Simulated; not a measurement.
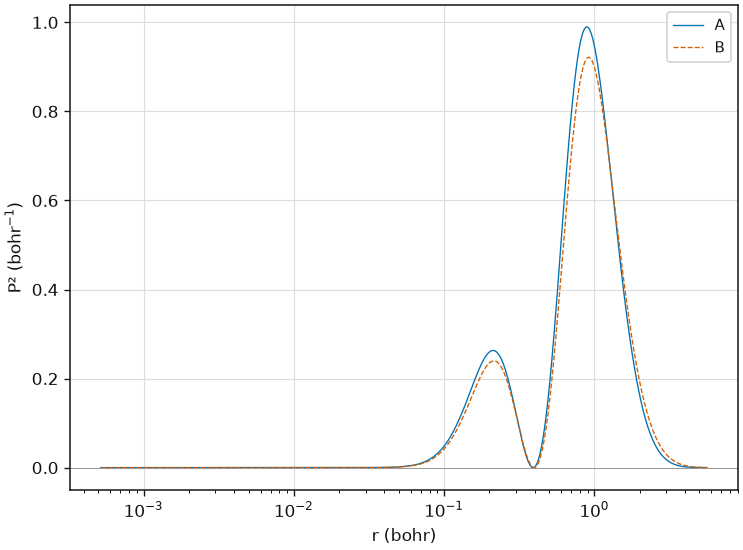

Two nuclei with the same 94 electrons, [Rn] 5f8 (5f5/2: 6, 5f7/2: 2), were computed: Z = 96.1 with 94 electrons; Z = 96.8 with 94 electrons. Method: Dirac Kohn-Sham, PBE, spin-unpolarised, spherical densities, finite nucleus; computed with the in-house radial solver.

The plot shows P² of the 5f5/2 orbital in both runs (large components where relativistic).

Assign A and B.

A is Z = 96.8 with 94 electrons (⟨r⟩ = 1.17 bohr, eigenvalue −29.0 eV); B is Z = 96.1 with 94 electrons (⟨r⟩ = 1.25 bohr, eigenvalue −18.5 eV). The larger nuclear charge pulls the orbital in.

Run times: of two timed runs behind this, the shorter took 0.19 s of wall time and the longer 0.23 s, on one thread (processor not recorded).
